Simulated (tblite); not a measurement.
Saddle-point search of C$_{7}$H$_{12}$

System: C$_{7}$H$_{12}$.
Method: GFN2-xTB saddle search (eigenvector following) and harmonic vibrations, gas phase (tblite 0.8.0).

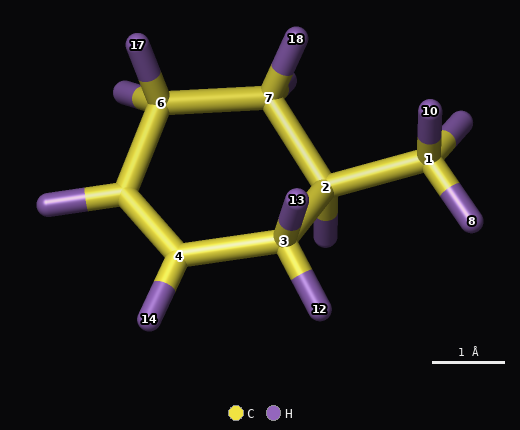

Fig. 1: The structure as given in the input (stick view, seen at a tilt; atoms are numbered from 1 in the order of the input).

**The input**
```
{"job": {"xc": "GFN2-xTB", "basis": "xTB", "kind": "saddle"}, "charge": 0, "multiplicity": 1}
C     -2.224155    -0.172305    -0.236871
C     -0.732787     0.019541    -0.510204
C     -0.251900     1.312196     0.154920
C      1.236994     1.436127     0.115727
C      2.025071     0.378501     0.171129
C      1.523595    -1.023995     0.291495
C      0.029227    -1.221131    -0.023638
H     -2.798377     0.680188    -0.592357
H     -2.597959    -1.069885    -0.724272
H     -2.392593    -0.271710     0.834770
H     -0.577902     0.125705    -1.589545
H     -0.710050     2.166399    -0.349333
H     -0.585359     1.331184     1.197558
H      1.649061     2.433290     0.052321
H      3.101546     0.485177     0.163714
H      2.130951    -1.663893    -0.353117
H      1.713641    -1.354103     1.318012
H     -0.470110    -1.598668     0.869883
H     -0.068895    -1.992618    -0.790192
```

The first line tells a small driver script what to run in tblite; the rest is the geometry in Å.

Machine: 1 CPU thread, shared host.

Run as:
```bash
OMP_NUM_THREADS=1 python <driver script> task.json out
```

**What the program printed**
```
step      E/eV     max force
  0    -573.92539   0.0601
  1    -573.92981   0.0919
  2    -573.93147   0.1855
  3    -573.93170   0.0423
  4    -573.93380   0.0563
  5    -573.93565   0.0628
  6    -573.93691   0.0387
  7    -573.93679   0.0962
  8    -573.93731   0.0171
  9    -573.93730   0.0322
 10    -573.93660   0.0400
 11    -573.93597   0.0151
 12    -573.93548   0.0450
 13    -573.93576   0.0052
 14    -573.93560   0.0140
 15    -573.93560   0.0050
 16    -573.93560   0.0000
lowest wavenumbers (cm-1): -68.5 155.9 233.0 308.7 384.9 415.3
```

**Trajectory as extended XYZ (Å, eV, eV/Å), 12 frames, from step=0 to step=16**
```
19
Properties=species:S:1:pos:R:3:forces:R:3 step=0 energy=-573.92539
C    -2.2242   -0.1723   -0.2369   -0.0020   0.0030  -0.0240
C    -0.7328    0.0195   -0.5102    0.0030   0.0010   0.0070
C    -0.2519    1.3122    0.1549   -0.0010  -0.0050   0.0180
C     1.2370    1.4361    0.1157   -0.0220   0.0300   0.0020
C     2.0251    0.3785    0.1711    0.0200  -0.0220  -0.0130
C     1.5236   -1.0240    0.2915    0.0080   0.0000  -0.0110
C     0.0292   -1.2211   -0.0236   -0.0080   0.0000   0.0260
H    -2.7984    0.6802   -0.5924    0.0050   0.0030  -0.0380
H    -2.5980   -1.0699   -0.7243    0.0080   0.0030  -0.0290
H    -2.3926   -0.2717    0.8348   -0.0250   0.0060  -0.0270
H    -0.5779    0.1257   -1.5895    0.0280   0.0010   0.0100
H    -0.7101    2.1664   -0.3493   -0.0150   0.0000   0.0330
H    -0.5854    1.3312    1.1976    0.0050  -0.0170   0.0210
H     1.6491    2.4333    0.0523   -0.0050   0.0010   0.0020
H     3.1015    0.4852    0.1637   -0.0050   0.0110  -0.0290
H     2.1310   -1.6639   -0.3531    0.0040  -0.0040  -0.0350
H     1.7136   -1.3541    1.3180    0.0410  -0.0130  -0.0050
H    -0.4701   -1.5987    0.8699   -0.0030   0.0300   0.0520
H    -0.0689   -1.9926   -0.7902   -0.0370  -0.0250   0.0400
19
Properties=species:S:1:pos:R:3:forces:R:3 step=1 energy=-573.92981
C    -2.2258   -0.1676   -0.2555    0.0010   0.0030  -0.0160
C    -0.7299    0.0247   -0.5004   -0.0020   0.0070   0.0060
C    -0.2488    1.3004    0.1974    0.0050   0.0240   0.0350
C     1.2374    1.4368    0.0927   -0.0280   0.0200   0.0060
C     2.0266    0.3778    0.1289    0.0190  -0.0410  -0.0010
C     1.5176   -1.0171    0.3180    0.0500  -0.0170   0.0130
C     0.0291   -1.2238   -0.0287    0.0040  -0.0070   0.0230
H    -2.7926    0.6836   -0.6263    0.0090  -0.0010  -0.0260
H    -2.5885   -1.0662   -0.7495    0.0080   0.0030  -0.0240
H    -2.4174   -0.2641    0.8126   -0.0170   0.0010  -0.0300
H    -0.5583    0.1539   -1.5751    0.0190  -0.0020   0.0190
H    -0.7408    2.1671   -0.2542    0.0220  -0.0460   0.0550
H    -0.5395    1.2700    1.2545    0.0260  -0.0140  -0.0450
H     1.6453    2.4325   -0.0141   -0.0240  -0.0230   0.0000
H     3.1026    0.4812    0.0664   -0.0490  -0.0060  -0.0220
H     2.1386   -1.7016   -0.2695   -0.0490   0.0560   0.0220
H     1.6779   -1.2832    1.3712    0.0120   0.0140  -0.0900
H    -0.4837   -1.6267    0.8472    0.0150   0.0340   0.0250
H    -0.0499   -1.9778   -0.8156   -0.0190  -0.0050   0.0500
19
Properties=species:S:1:pos:R:3:forces:R:3 step=2 energy=-573.93147
C    -2.2269   -0.1634   -0.2717    0.0040  -0.0030  -0.0090
C    -0.7276    0.0296   -0.4912   -0.0050   0.0120   0.0070
C    -0.2432    1.2876    0.2373    0.0150   0.0550   0.0520
C     1.2379    1.4364    0.0679   -0.0520   0.0480   0.0110
C     2.0270    0.3765    0.0904    0.0440  -0.0880   0.0140
C     1.5097   -1.0071    0.3479    0.0960  -0.0360   0.0360
C     0.0298   -1.2255   -0.0351    0.0180  -0.0240   0.0210
H    -2.7855    0.6924   -0.6443    0.0050   0.0020  -0.0180
H    -2.5818   -1.0558   -0.7831    0.0100   0.0080  -0.0140
H    -2.4381   -0.2714    0.7915   -0.0100   0.0010  -0.0300
H    -0.5424    0.1810   -1.5612    0.0100  -0.0030   0.0270
H    -0.7647    2.1646   -0.1614    0.0580  -0.0900   0.0700
H    -0.4902    1.2093    1.3049    0.0410  -0.0030  -0.1160
H     1.6382    2.4301   -0.0872   -0.0500  -0.0620   0.0100
H     3.1003    0.4730   -0.0273   -0.1020  -0.0190  -0.0080
H     2.1433   -1.7318   -0.1793   -0.0970   0.1160   0.0720
H     1.6352   -1.2091    1.4231   -0.0070   0.0350  -0.1820
H    -0.4963   -1.6553    0.8210    0.0310   0.0370  -0.0030
H    -0.0246   -1.9609   -0.8422   -0.0080   0.0150   0.0610
19
Properties=species:S:1:pos:R:3:forces:R:3 step=4 energy=-573.93380
C    -2.2265   -0.1635   -0.2714    0.0000  -0.0010  -0.0120
C    -0.7276    0.0292   -0.4921    0.0000   0.0040   0.0050
C    -0.2420    1.2870    0.2352    0.0020   0.0130   0.0230
C     1.2373    1.4357    0.0696   -0.0150   0.0120   0.0040
C     2.0262    0.3757    0.0923    0.0110  -0.0220  -0.0020
C     1.5097   -1.0061    0.3454    0.0280  -0.0100   0.0080
C     0.0301   -1.2248   -0.0344    0.0030  -0.0040   0.0160
H    -2.7855    0.6922   -0.6437    0.0050   0.0010  -0.0190
H    -2.5815   -1.0559   -0.7822    0.0070   0.0040  -0.0170
H    -2.4367   -0.2712    0.7917   -0.0120   0.0000  -0.0210
H    -0.5432    0.1791   -1.5620    0.0140  -0.0010   0.0110
H    -0.7605    2.1627   -0.1631    0.0120  -0.0270   0.0350
H    -0.4896    1.2094    1.2996    0.0150  -0.0100  -0.0230
H     1.6354    2.4289   -0.0820   -0.0160  -0.0150   0.0010
H     3.0977    0.4712   -0.0226   -0.0290  -0.0040  -0.0160
H     2.1409   -1.7266   -0.1823   -0.0300   0.0340   0.0090
H     1.6355   -1.2097    1.4160    0.0100   0.0070  -0.0550
H    -0.4936   -1.6509    0.8238    0.0090   0.0230   0.0200
H    -0.0259   -1.9624   -0.8380   -0.0140  -0.0050   0.0350
19
Properties=species:S:1:pos:R:3:forces:R:3 step=5 energy=-573.93565
C    -2.2268   -0.1608   -0.2807    0.0000  -0.0010  -0.0090
C    -0.7262    0.0316   -0.4870   -0.0010   0.0040   0.0040
C    -0.2376    1.2788    0.2572    0.0040   0.0170   0.0210
C     1.2369    1.4348    0.0563   -0.0170   0.0160   0.0040
C     2.0257    0.3742    0.0713    0.0150  -0.0270   0.0010
C     1.5048   -0.9992    0.3616    0.0310  -0.0110   0.0090
C     0.0308   -1.2255   -0.0375    0.0050  -0.0070   0.0130
H    -2.7809    0.6980   -0.6533    0.0040   0.0000  -0.0140
H    -2.5773   -1.0492   -0.8019    0.0060   0.0050  -0.0120
H    -2.4482   -0.2758    0.7793   -0.0090   0.0000  -0.0190
H    -0.5345    0.1934   -1.5539    0.0100  -0.0010   0.0110
H    -0.7707    2.1592   -0.1098    0.0160  -0.0300   0.0320
H    -0.4600    1.1741    1.3251    0.0150  -0.0060  -0.0330
H     1.6282    2.4263   -0.1217   -0.0190  -0.0200   0.0030
H     3.0938    0.4644   -0.0748   -0.0350  -0.0060  -0.0100
H     2.1416   -1.7394   -0.1309   -0.0320   0.0380   0.0150
H     1.6104   -1.1662    1.4409    0.0050   0.0090  -0.0620
H    -0.4988   -1.6652    0.8103    0.0100   0.0200   0.0130
H    -0.0112   -1.9535   -0.8506   -0.0100  -0.0010   0.0310
19
Properties=species:S:1:pos:R:3:forces:R:3 step=7 energy=-573.93679
C    -2.2270   -0.1547   -0.2989   -0.0020  -0.0040  -0.0010
C    -0.7234    0.0365   -0.4766   -0.0020   0.0050   0.0040
C    -0.2252    1.2590    0.3044    0.0060   0.0250   0.0210
C     1.2357    1.4315    0.0258   -0.0220   0.0220   0.0050
C     2.0237    0.3694    0.0254    0.0220  -0.0400   0.0120
C     1.4924   -0.9810    0.3988    0.0440  -0.0190   0.0250
C     0.0341   -1.2271   -0.0475    0.0120  -0.0130   0.0080
H    -2.7701    0.7135   -0.6661    0.0020  -0.0020  -0.0020
H    -2.5692   -1.0304   -0.8469    0.0050   0.0080   0.0010
H    -2.4706   -0.2910    0.7536   -0.0010   0.0010  -0.0140
H    -0.5183    0.2249   -1.5368    0.0010  -0.0020   0.0100
H    -0.7877    2.1481    0.0097    0.0310  -0.0430   0.0200
H    -0.3896    1.0935    1.3755    0.0120   0.0090  -0.0580
H     1.6079    2.4182   -0.2107   -0.0220  -0.0300   0.0100
H     3.0811    0.4445   -0.1898   -0.0490  -0.0090   0.0070
H     2.1417   -1.7628   -0.0060   -0.0480   0.0650   0.0290
H     1.5454   -1.0607    1.4930    0.0000   0.0060  -0.0960
H    -0.5081   -1.6996    0.7749    0.0130   0.0130  -0.0050
H     0.0272   -1.9317   -0.8819   -0.0020   0.0090   0.0240
19
Properties=species:S:1:pos:R:3:forces:R:3 step=8 energy=-573.93731
C    -2.2268   -0.1568   -0.2925    0.0000   0.0000  -0.0050
C    -0.7244    0.0350   -0.4805    0.0010   0.0010   0.0020
C    -0.2291    1.2656    0.2880    0.0000   0.0030   0.0070
C     1.2361    1.4325    0.0370   -0.0040   0.0040   0.0010
C     2.0243    0.3708    0.0417    0.0030  -0.0050  -0.0010
C     1.4965   -0.9871    0.3851    0.0080  -0.0030   0.0020
C     0.0330   -1.2263   -0.0444    0.0010  -0.0020   0.0070
H    -2.7744    0.7063   -0.6649    0.0030   0.0010  -0.0070
H    -2.5710   -1.0391   -0.8279    0.0020   0.0020  -0.0080
H    -2.4629   -0.2819    0.7629   -0.0050  -0.0010  -0.0080
H    -0.5242    0.2142   -1.5429    0.0060  -0.0010   0.0040
H    -0.7809    2.1516   -0.0308    0.0020  -0.0070   0.0110
H    -0.4134    1.1206    1.3573    0.0040  -0.0040  -0.0050
H     1.6145    2.4208   -0.1782   -0.0050  -0.0040   0.0010
H     3.0849    0.4508   -0.1491   -0.0090   0.0000  -0.0060
H     2.1410   -1.7536   -0.0499   -0.0080   0.0100  -0.0010
H     1.5675   -1.0973    1.4731    0.0060   0.0000  -0.0160
H    -0.5044   -1.6870    0.7870    0.0030   0.0090   0.0100
H     0.0137   -1.9391   -0.8710   -0.0060  -0.0030   0.0130
19
Properties=species:S:1:pos:R:3:forces:R:3 step=10 energy=-573.93660
C    -2.2268   -0.1533   -0.2997   -0.0030  -0.0020  -0.0010
C    -0.7232    0.0374   -0.4746    0.0010  -0.0010   0.0010
C    -0.2204    1.2539    0.3133    0.0020   0.0070   0.0040
C     1.2356    1.4299    0.0172   -0.0060   0.0080   0.0010
C     2.0229    0.3670    0.0163    0.0070  -0.0140   0.0060
C     1.4877   -0.9749    0.4104    0.0140  -0.0120   0.0090
C     0.0365   -1.2278   -0.0538    0.0050  -0.0090   0.0040
H    -2.7679    0.7191   -0.6599    0.0010  -0.0030   0.0000
H    -2.5690   -1.0230   -0.8569    0.0020   0.0040   0.0020
H    -2.4725   -0.2992    0.7507    0.0000   0.0010  -0.0050
H    -0.5185    0.2326   -1.5335    0.0010  -0.0010   0.0020
H    -0.7876    2.1437    0.0359    0.0070  -0.0090   0.0030
H    -0.3706    1.0756    1.3830    0.0010   0.0030  -0.0130
H     1.6014    2.4142   -0.2346   -0.0060  -0.0100   0.0050
H     3.0761    0.4361   -0.2149   -0.0120  -0.0030   0.0030
H     2.1408   -1.7651    0.0338   -0.0210   0.0270   0.0090
H     1.5214   -1.0298    1.5051    0.0010  -0.0010  -0.0400
H    -0.5094   -1.7136    0.7582    0.0080   0.0080  -0.0050
H     0.0435   -1.9227   -0.8959   -0.0010   0.0070   0.0150
19
Properties=species:S:1:pos:R:3:forces:R:3 step=11 energy=-573.93597
C    -2.2267   -0.1538   -0.2913    0.0000   0.0000   0.0000
C    -0.7244    0.0384   -0.4763    0.0000  -0.0020   0.0000
C    -0.2165    1.2525    0.3127    0.0000   0.0000   0.0000
C     1.2379    1.4281    0.0098    0.0000   0.0000   0.0010
C     2.0241    0.3642    0.0150    0.0000  -0.0020   0.0020
C     1.4819   -0.9705    0.4217    0.0010  -0.0070   0.0030
C     0.0405   -1.2285   -0.0680    0.0010  -0.0070   0.0020
H    -2.7707    0.7203   -0.6432    0.0010  -0.0010  -0.0010
H    -2.5723   -1.0205   -0.8507    0.0000   0.0000   0.0000
H    -2.4650   -0.3052    0.7599    0.0000   0.0000  -0.0020
H    -0.5282    0.2390   -1.5357    0.0000  -0.0010   0.0020
H    -0.7846    2.1430    0.0411    0.0000   0.0000   0.0000
H    -0.3611    1.0707    1.3822   -0.0010   0.0000  -0.0010
H     1.6018    2.4102   -0.2511   -0.0010  -0.0010   0.0010
H     3.0761    0.4280   -0.2207   -0.0010   0.0000   0.0010
H     2.1401   -1.7679    0.0725   -0.0080   0.0090   0.0020
H     1.4915   -1.0059    1.5169    0.0010  -0.0010  -0.0150
H    -0.5110   -1.7347    0.7276    0.0060   0.0060  -0.0060
H     0.0666   -1.9076   -0.9223   -0.0010   0.0060   0.0110
19
Properties=species:S:1:pos:R:3:forces:R:3 step=13 energy=-573.93576
C    -2.2265   -0.1542   -0.2861    0.0000   0.0000   0.0000
C    -0.7251    0.0389   -0.4773    0.0000  -0.0010   0.0000
C    -0.2145    1.2521    0.3118    0.0000   0.0000   0.0000
C     1.2393    1.4270    0.0059    0.0000   0.0000   0.0000
C     2.0248    0.3627    0.0149    0.0000   0.0000   0.0010
C     1.4785   -0.9682    0.4278    0.0000  -0.0020   0.0010
C     0.0428   -1.2288   -0.0762    0.0000  -0.0020   0.0010
H    -2.7724    0.7205   -0.6333    0.0000   0.0000  -0.0010
H    -2.5743   -1.0195   -0.8464    0.0000   0.0000   0.0000
H    -2.4601   -0.3085    0.7657    0.0000   0.0000  -0.0010
H    -0.5342    0.2424   -1.5371    0.0000   0.0000   0.0010
H    -0.7830    2.1430    0.0424    0.0000   0.0000   0.0000
H    -0.3567    1.0690    1.3813    0.0000   0.0000   0.0000
H     1.6028    2.4080   -0.2599    0.0000   0.0000   0.0010
H     3.0765    0.4236   -0.2226    0.0000   0.0000   0.0000
H     2.1391   -1.7696    0.0936   -0.0020   0.0030   0.0000
H     1.4746   -0.9935    1.5231    0.0010  -0.0010  -0.0050
H    -0.5115   -1.7464    0.7096    0.0020   0.0020  -0.0010
H     0.0799   -1.8985   -0.9371   -0.0010   0.0020   0.0040
19
Properties=species:S:1:pos:R:3:forces:R:3 step=14 energy=-573.93560
C    -2.2263   -0.1548   -0.2790    0.0000   0.0000   0.0010
C    -0.7262    0.0397   -0.4787    0.0000  -0.0020  -0.0010
C    -0.2117    1.2513    0.3107    0.0000   0.0000   0.0000
C     1.2412    1.4256    0.0002    0.0000   0.0000   0.0000
C     2.0258    0.3606    0.0145   -0.0010  -0.0020   0.0020
C     1.4738   -0.9651    0.4366    0.0000  -0.0060   0.0040
C     0.0460   -1.2292   -0.0876    0.0010  -0.0080   0.0010
H    -2.7746    0.7210   -0.6200    0.0010  -0.0010   0.0000
H    -2.5770   -1.0182   -0.8403    0.0000   0.0000   0.0000
H    -2.4536   -0.3128    0.7736    0.0000   0.0000  -0.0010
H    -0.5424    0.2473   -1.5390    0.0000  -0.0010   0.0020
H    -0.7808    2.1429    0.0449    0.0000   0.0000   0.0000
H    -0.3503    1.0662    1.3804    0.0000   0.0000  -0.0010
H     1.6039    2.4050   -0.2725    0.0000  -0.0010   0.0000
H     3.0770    0.4176   -0.2258   -0.0010   0.0000   0.0000
H     2.1380   -1.7721    0.1231   -0.0080   0.0090   0.0030
H     1.4511   -0.9760    1.5322    0.0000  -0.0010  -0.0140
H    -0.5124   -1.7630    0.6846    0.0070   0.0060  -0.0080
H     0.0985   -1.8860   -0.9580    0.0000   0.0070   0.0110
19
Properties=species:S:1:pos:R:3:forces:R:3 step=16 energy=-573.93560
C    -2.2261   -0.1552   -0.2758    0.0000   0.0000   0.0000
C    -0.7266    0.0399   -0.4795    0.0000   0.0000   0.0000
C    -0.2108    1.2514    0.3095    0.0000   0.0000   0.0000
C     1.2420    1.4250   -0.0016    0.0000   0.0000   0.0000
C     2.0262    0.3597    0.0153    0.0000   0.0000   0.0000
C     1.4718   -0.9641    0.4396    0.0000   0.0000   0.0000
C     0.0474   -1.2291   -0.0919    0.0000   0.0000   0.0000
H    -2.7755    0.7209   -0.6140    0.0000   0.0000   0.0000
H    -2.5783   -1.0179   -0.8374    0.0000   0.0000   0.0000
H    -2.4504   -0.3147    0.7772    0.0000   0.0000   0.0000
H    -0.5461    0.2486   -1.5400    0.0000   0.0000   0.0000
H    -0.7798    2.1431    0.0439    0.0000   0.0000   0.0000
H    -0.3488    1.0663    1.3793    0.0000   0.0000   0.0000
H     1.6048    2.4037   -0.2764    0.0000   0.0000   0.0000
H     3.0774    0.4153   -0.2251    0.0000   0.0000   0.0000
H     2.1368   -1.7726    0.1329    0.0000   0.0000   0.0000
H     1.4425   -0.9707    1.5346    0.0000   0.0000   0.0000
H    -0.5123   -1.7687    0.6748    0.0000   0.0000   0.0000
H     0.1057   -1.8808   -0.9653    0.0000   0.0000   0.0000
```

**Summary**

```json
{"quantity": "outcome", "value": "converged"}
{"quantity": "total energy", "value": "−573.9356 eV"}
{"quantity": "point group", "value": "C1"}
{"quantity": "wall time", "value": "5.1 s"}
{"quantity": "peak memory", "value": "0.2 GiB"}
```

Hardware used: one thread of Intel Xeon Platinum 8488C. The machine was shared with other jobs.
